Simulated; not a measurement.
# ZrAgW: from a guess to a relaxed structure, part 2 of 2

Where does this trial cell of ZrAgW go when cell and atoms are let free?

DFT PBE, scalar-relativistic, plane waves, PAW. The steps go on from the part before.

## 4. Coarse relaxation, continued

The end of the coarse run is made exact in the group found at a tolerance of 0.06 Å and reduced to its primitive cell.

input.yaml

```yaml
crystal:
  lattice:
    - [3.6945210317, 0.0, 0.0]
    - [0.0, 3.6945210317, 0.0]
    - [0.0, 0.0, 5.6107692853]
  atoms:
    - { symbol: Zr, position: [0.5, 0.5, 0.0] }
    - { symbol: Ag, position: [0.5, 0.5, 0.5] }
    - { symbol: W, position: [0.0, 0.0, 0.0] }
basis:
  ecutwfc: 420
kpoints:
  mp_grid: { grid: [6, 6, 4] }
hamiltonian:
  xc: pbe
scf:
  occupations: { method: gaussian, width: 0.1 }
  lower_state_search: "off"
output:
  forces: true
  stress: true
  eigenvalues: true
relax:
  adjacent_minimum: "off"
  f_tol: 0.04
  max_steps: 70
  cell: { stress_tol: 0.4 }
```

Launch:

```console
dft run input.yaml --threads 1 --pin off --max-ram 2048MiB --backend cpu --events-out ev --progress --plain --runs-dir out
```

Output, cut to the lines that bear on the results:

```text
Warning: RAYON_NUM_THREADS=1 ignored (pool sized by the plan → 1); use --threads N
[...]
Pseudopotentials: kind: paw
Pseudopotential: Zr, paw, valence charge 12, recommended cutoff 420 eV (normal), Zr.paw
Pseudopotential: Ag, paw, valence charge 19, recommended cutoff 420 eV (normal), Ag.paw
Pseudopotential: W, paw, valence charge 14, recommended cutoff 420 eV (normal), W.paw
Functional definition: PBE
[...]
Crystal: 3 atoms, lattice volume = 76.584 Å³
Basis set: ecut = 420 eV, 1507 PW (Γ), exchange–correlation on 50×50×80 points (8 copies of the dense FFT grid, shifted against one another)
Bands: 27, of which v1, the nominal top of the filled ones, is band 23 counted from 1 (22 counted from 0)
Symmetry: 16 space group operations
Space group: P4/mmm (ITA 123), of the structure as read, at distance tolerance 4.2e-5 Å
k-points: 30 of 144
[...]
  atom   1  Zr    -0.00000000    -0.00000000     0.00000000
  atom   2  Ag     0.00000000     0.00000000     0.00000000
  atom   3  W      0.00000000    -0.00000000     0.00000000
[...]
--- Stress (GPa, compression-positive) ---
       -0.004312       0.000000       0.000000
        0.000000      -0.004312       0.000000
        0.000000       0.000000       0.273909
  P = ⅓ Tr σ = 0.0884 GPa (0.884 kbar)
--- Band table (eV; the first three rows and the last of 30) ---
[... band rows left out ...]
[...]
--- Relaxed structure (2 steps of the walk, 2 accepted, 1 SCFs on fresh bases) ---
  F+E_penalty+E_count = -22154.13455621 eV   max|allowed force component| = 2.235e-30 eV/Å   (the final SCF, on the basis selected at the relaxed cell)
  cell:  # Å, volume = 77.1182 Å³
    - [3.693254632594914, 2.0944134076733086e-35, 0.0]
    - [2.0944134076733086e-35, 3.693254632594914, 0.0]
    - [0.0, 0.0, 5.653771948896754]
  atoms:
    - { symbol: Zr, position: [0.5, 0.5, 0.0] }
    - { symbol: Ag, position: [0.5, 0.5, 0.49999999999999994] }
    - { symbol: W, position: [-4.2422976825637206e-37, -3.3938381460509765e-38, 0.0] }
```

Wall time 13 s (1 thread of Arm Neoverse V1, shared host); peak memory 0.39 GiB.

Step by step:

```csv
step,energy from step 1 (eV/cell),largest force component (eV/Å),pressure (GPa),volume (Å³)
1,0.0000,0.0000,0.37,76.58
2,-0.0025,0.0000,0.09,77.12
3,-0.0027,0.0000,0.09,77.12
```

Step 1 is the start. Step 3 repeats the geometry before it on a plane-wave basis chosen anew for that cell, so its energy need not be comparable with the rows above.

|  | before | after | change |
| --- | --- | --- | --- |
| a (Å) | 3.695 | 3.693 | 0.0 % |
| b (Å) | 3.695 | 3.693 | 0.0 % |
| c (Å) | 5.611 | 5.654 | +0.8 % |
| volume (Å³/atom) | 25.53 | 25.71 | +0.7 % |
| shortest distance (Å) | 2.612 | 2.612 | 0.0 % |
| space group (0.01 Å) | P4/mmm | P4/mmm | same |

The run keeps the 16 symmetry operations of the start, so it could not have lowered the symmetry.

## 5. Spin check on a coarse mesh

input.yaml

```yaml
crystal:
  lattice:
    - [3.6932546326, 0.0, 0.0]
    - [0.0, 3.6932546326, 0.0]
    - [0.0, 0.0, 5.6537719489]
  atoms:
    - { symbol: Zr, position: [0.5, 0.5, 0.0], spin: 1.0 }
    - { symbol: Ag, position: [0.5, 0.5, 0.5] }
    - { symbol: W, position: [0.0, 0.0, 0.0] }
basis:
  ecutwfc: 420
kpoints:
  mp_grid: { grid: [6, 6, 4] }
hamiltonian:
  xc: pbe
scf:
  occupations: { method: gaussian, width: 0.1 }
  lower_state_search: "off"
output:
  forces: true
  stress: true
  eigenvalues: true
  populations: true
magnetization:
  spin_polarized: true
```

Launch:

```console
dft run input.yaml --threads 1 --pin off --max-ram 2048MiB --backend cpu --events-out ev --progress --plain --runs-dir out
```

Output, cut to the lines that bear on the results:

```text
[...]
SCF converged after 20 iterations
Magnetization: 0.0000 μB (22.5000 up, 22.5000 down)
Absolute magnetization: 0.0000 μB (∫|ρ↑−ρ↓|, with the PAW one-centre terms)
Spin contamination: 0.0000 ħ² per cell (⟨S²⟩ above its minimum at these occupations)
Per-site moments (μB) at R_I (Å): [(7.973759717287363e-7, 1.0772542255860376), (-1.8363780965686642e-7, 1.166090464460625), (2.243416527636975e-5, 1.0772542255860376)]
Free energy (F): -22154.134556 eV
[...]
E sigma→0 (E₀):  -22154.124355 eV
Entropy (-TS):   -0.020402 eV (-6.801 meV/atom)
Fermi energy:    11.261240 eV
[...]
--- Forces (eV/Å), atoms counted from 1 ---
  atom   1  Zr     0.00000000     0.00000000     0.00000000
  atom   2  Ag    -0.00000000    -0.00000000     0.00000000
  atom   3  W     -0.00000000    -0.00000000     0.00000000
[...]
--- Stress (GPa, compression-positive) ---
       -0.004318       0.000000       0.000000
        0.000000      -0.004318       0.000000
        0.000000       0.000000       0.273952
  P = ⅓ Tr σ = 0.0884 GPa (0.884 kbar)
--- Band table (eV; the first three rows and the last of 60) ---
[...]
--- Löwdin populations: 3 sites ---
  site symbol       q [e]    m [muB]
     0     Zr     12.1036    -0.0000
     1     Ag     18.7513    -0.0000
     2      W     13.9408     0.0000
  spilling = 0.004541 (of n_electrons = 45.000000)
```

Wall time 19 s (1 thread of Arm Neoverse V1, shared host); peak memory 0.41 GiB.

Per atom:

| atom | Löwdin electrons |
| --- | --- |
| Zr1 | 12.10 |
| Ag2 | 18.75 |
| W3 | 13.94 |

The Löwdin counts miss 0.20 of the 45 electrons, which the atomic orbitals do not span, so they are no charges.

The same cell is solved with trial moments on Zr. The largest site moment that stays is 0.00 μB and the cell's total 0.00 μB. The workflow keeps spin only above 0.25 μB on a site, so the next run goes without spin.

## 6. Full relaxation

The end of the coarse run is made exact in the group found at a tolerance of 0.06 Å and reduced to its primitive cell.

input.yaml

```yaml
crystal:
  lattice:
    - [3.6932546326, 0.0, 0.0]
    - [0.0, 3.6932546326, 0.0]
    - [0.0, 0.0, 5.6537719489]
  atoms:
    - { symbol: Zr, position: [0.5, 0.5, 0.0] }
    - { symbol: Ag, position: [0.5, 0.5, 0.5] }
    - { symbol: W, position: [0.0, 0.0, 0.0] }
basis:
  ecutwfc: 420
kpoints:
  mp_grid: { grid: [12, 12, 8] }
hamiltonian:
  xc: pbe
scf:
  occupations: { method: gaussian, width: 0.1 }
output:
  forces: true
  stress: true
  eigenvalues: true
  write_density: true
  write_potential: true
  elf: true
  volumetric_format: npy
relax:
  adjacent_minimum: "off"
  f_tol: 0.01
  max_steps: 80
  cell: { stress_tol: 0.05 }
```

Launch:

```console
dft run input.yaml --threads 1 --pin off --max-ram 2048MiB --backend cpu --events-out ev --progress --plain --runs-dir out
```

Output, cut to the lines that bear on the results:

```text
Warning: RAYON_NUM_THREADS=1 ignored (pool sized by the plan → 1); use --threads N
[...]
[... 5 set-up lines as earlier in the session ...]
[...]
Crystal: 3 atoms, lattice volume = 77.118 Å³
Basis set: ecut = 420 eV, 1523 PW (Γ), exchange–correlation on 50×50×80 points (8 copies of the dense FFT grid, shifted against one another)
Bands: 27, of which v1, the nominal top of the filled ones, is band 23 counted from 1 (22 counted from 0)
[... 1 set-up line as earlier in the session ...]
Space group: P4/mmm (ITA 123), of the structure as read, at distance tolerance 4.3e-5 Å
k-points: 140 of 1152
[...]
  atom   1  Zr    -0.00000000     0.00000000     0.00000000
  atom   2  Ag     0.00000000     0.00000000     0.00000000
  atom   3  W     -0.00000000    -0.00000000     0.00000000
[...]
--- Stress (GPa, compression-positive) ---
       -0.002064       0.000000      -0.000000
        0.000000      -0.002064      -0.000000
       -0.000000      -0.000000       0.013518
  P = ⅓ Tr σ = 0.0031 GPa (0.031 kbar)
--- Band table (eV; the first three rows and the last of 140) ---
[... band rows left out ...]
[...]
--- Relaxed structure (3 steps of the walk, 3 accepted, 1 SCFs on fresh bases) ---
  F+E_penalty+E_count = -22154.13176689 eV   max|allowed force component| = 6.588e-28 eV/Å   (the final SCF, on the basis selected at the relaxed cell)
  cell:  # Å, volume = 76.9506 Å³
    - [3.6834347144054744, -8.355404469730064e-35, 0.0]
    - [-8.355404469730064e-35, 3.6834347144054744, 0.0]
    - [0.0, 0.0, 5.671603821138401]
  atoms:
    - { symbol: Zr, position: [0.5, 0.5, 0.0] }
    - { symbol: Ag, position: [0.5, 0.5, 0.5000000000000001] }
    - { symbol: W, position: [2.411512270536371e-36, 2.6523452161640693e-37, 0.0] }
```

It took 81 s on 1 thread of Arm Neoverse V1, shared host; peak memory 0.53 GiB.

Step by step:

```csv
step,E - E(step 1) (eV/cell),largest force component (eV/Å),pressure (GPa),volume (Å³)
1,0.0000,0.0000,-0.30,77.12
2,-0.0007,0.0000,0.36,76.58
3,-0.0011,0.0000,0.00,76.95
4,-0.0011,0.0000,0.00,76.95
```

Step 1 is the start. Step 4 repeats the geometry before it on a plane-wave basis chosen anew for that cell, so its energy need not be comparable with the rows above.

|  | before | after | change |
| --- | --- | --- | --- |
| a (Å) | 3.693 | 3.683 | -0.3 % |
| b (Å) | 3.693 | 3.683 | -0.3 % |
| c (Å) | 5.654 | 5.672 | +0.3 % |
| volume (Å³/atom) | 25.71 | 25.65 | -0.2 % |
| shortest distance (Å) | 2.612 | 2.605 | -0.3 % |
| space group (0.01 Å) | P4/mmm | P4/mmm | same |

Forces and stress were held to the start's 16 operations: a distortion of lower symmetry was not tested.

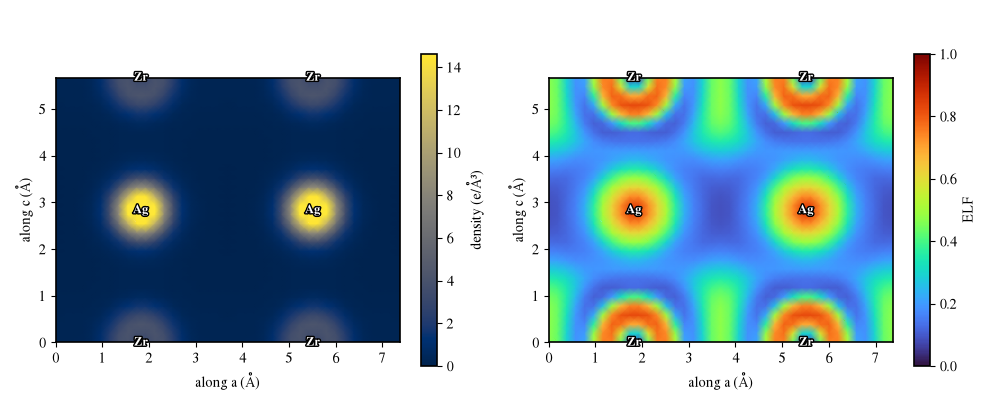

Density (left) and ELF (right) in a lattice plane of the grid's cell (edges 3.68 and 5.67 Å, at 0.500 of the third edge), which holds Zr and Ag. Only atoms in the plane are labelled; the density scale stops at 14.62 e/Å³. Both are smooth fields of the valence electrons: close to the nuclei they are not physical.

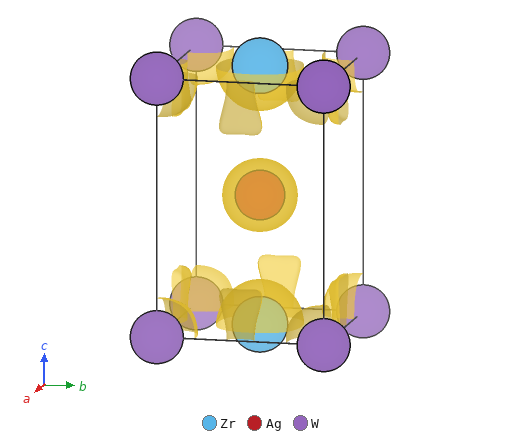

Surface of ELF = 0.42, drawn in one cell.

The highest ELF values outside the cores: 0.48 between the atoms, 1.8 Å from W.

## 7. A further run, with the input changed

input.yaml

```yaml
crystal:
  lattice:
    - [3.6834347144, 0.0, 0.0]
    - [0.0, 3.6834347144, 0.0]
    - [0.0, 0.0, 5.6716038211]
  atoms:
    - { symbol: Zr, position: [0.5, 0.5, 0.0] }
    - { symbol: Ag, position: [0.5, 0.5, 0.5] }
    - { symbol: W, position: [0.0, 0.0, 0.0] }
basis:
  ecutwfc: 420
kpoints:
  mp_grid: { grid: [12, 12, 8] }
hamiltonian:
  xc: pbe
  pseudopotentials: { kind: nc }
scf:
  occupations: { method: gaussian, width: 0.1 }
  max_iter: 60
output:
  forces: true
  eigenvalues: true
  stress: true
magnetization:
  spin_polarized: true
  spin_orbit: true
```

Launch:

```console
dft run input.yaml --threads 1 --pin off --max-ram 2048MiB --backend cpu --events-out ev --progress --plain --runs-dir out
```

Output:

```text
Error: 2 input errors — fix all and re-run
  1. inconsistent input (magnetization.spin_orbit, magnetization.noncollinear): true requires noncollinear: true — spin–orbit coupling acts on 2-spinor wavefunctions; set both flags
  2. inconsistent input (magnetization.spin_orbit, hamiltonian.pseudopotentials.kind): true requires a fully-relativistic hamiltonian.pseudopotentials.kind (nc_fr or paw_fr), or kind: all_electron without datasets and paw, which then solves Dirac's equation on LAPW. paw_fr resolves this project's PAW files (source: dft) by j as it reads them
```

Run time: 0.03 s. Hardware: 1 thread of Arm Neoverse V1, shared host; peak memory 0.031 GiB.

## 8. Diagnosis

Nothing was computed: the input was turned down at the start. It says: «2 input errors — fix all and re-run 1. inconsistent input (magnetization.spin_orbit, magnetization.noncollinear): true requires noncollinear: true — spin–orbit coupling acts on 2-spinor wavefunctions; set both flags»

In the input, magnetization.spin_orbit is true. Spin-orbit coupling was asked of a set-up that can't carry it.

Fix: delete magnetization.spin_orbit (the default then holds).

## 9. What came out

The summary covers parts 1 to 2. Changes of volume or cell count from the first structure of part 1.

```
                              quantity                                                                      value
symmetry at the end (tolerance 0.05 Å)                                               space group P4/mmm (No. 123)
                     conventional cell  a = 3.683 Å, b = 3.683 Å, c = 5.672 Å, α = 90.00°, β = 90.00°, γ = 90.00°
                                volume                                                              25.65 Å³/atom
              energy over the elements                                                              +1.70 eV/atom
                       gap on the mesh                                                               none (metal)
```

What this shows: The space group P4/mmm (No. 123) is kept, and the volume per atom grows by 15.3 % from the first guess. With a positive formation energy it can't be a ground state. No finished test with a distortion of lower symmetry is shown, so the end may be a saddle point. Unless an input says otherwise, spin-orbit coupling is left out for W. Other magnetic orders were not searched.
